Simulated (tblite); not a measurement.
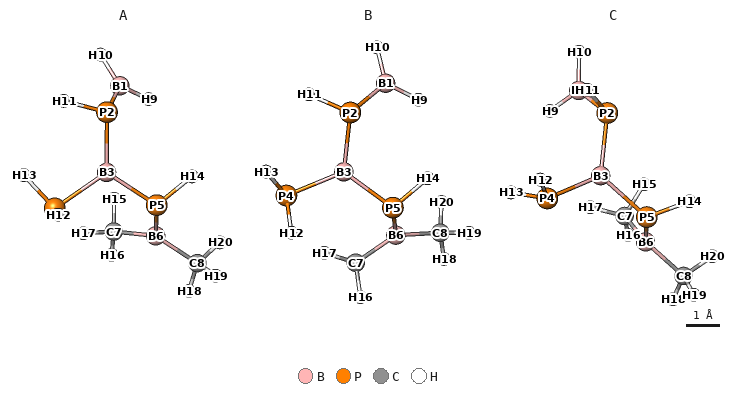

3 geometries from one relaxation of C₂H₁₂B₃P₃, in shuffled order. A ball-and-stick model, seen from a free direction.

These are results of GFN2-xTB geometry optimisation, gas phase in tblite 0.8.0, not measurements. 

**Order the frames from highest to lowest energy.**

C, A, B. They are steps 0, 84, 262, at +65.2 kcal/mol, +7.46 kcal/mol relative to the last. H9 moves most after the best rigid fit: 3.57 Å. Largest moves by element: H 3.57 Å, C 1.77 Å, B 1.73 Å, P 1.36 Å. Near-neighbour distances that change, for instance: B1–P2 1.927 → 1.811 Å, P2–H11 1.463 → 1.382 Å, P4–H12 1.455 → 1.385 Å, P2–B3 1.923 → 1.855 Å. Bond angles that change, for instance: H12–P4–H13 113.8° → 94.0°, B3–P4–H12 111.1° → 98.5°, B3–P4–H13 109.7° → 97.6°. Among other motions, groups turn about P2–B3 by about 45°, B3–P5 by about 40°. The energy falls by 65.2 kcal/mol in 262 geometry steps. Cost: 2.5 s on 1 thread of Intel(R) Xeon(R) 6975P-C (shared host).
